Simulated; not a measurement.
# Phonon sideband

A model of a colour centre with displaced harmonic modes; the modes are chosen for illustration and stand for no material. The left panel shows six vibrations and how strongly an electronic transition excites each, the right one the spectrum that follows at 0 K. The transition without any vibration lies at 5.808 eV (dashed).

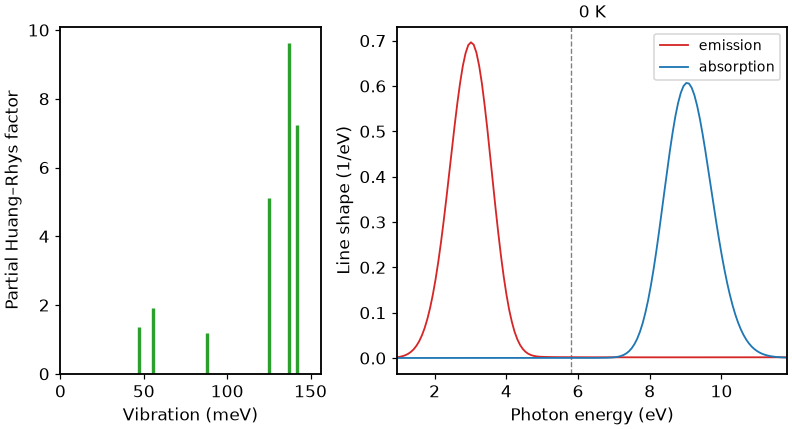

The Huang–Rhys factors add up to 26.42, the mean number of quanta that the transition leaves behind at low temperature. The mode at 136.9 meV carries the largest part of the relaxation energy, which is 3.26 eV in all. At absolute zero the zero-phonon line has a share exp(−26.42) = 3.4 × 10⁻¹² of the line shape, before the factor of the photon energy that emission and absorption add, so the spectrum is all sideband. Emission peaks at 3.014 eV and absorption at 9.018 eV, on either side of the zero-phonon line.

Unless a measurement is named, the values are calculated.

Cost of the run (sum-sidebands (post-processing)): 0.98 s of wall time on 1 thread of Arm Neoverse N1, shared host.
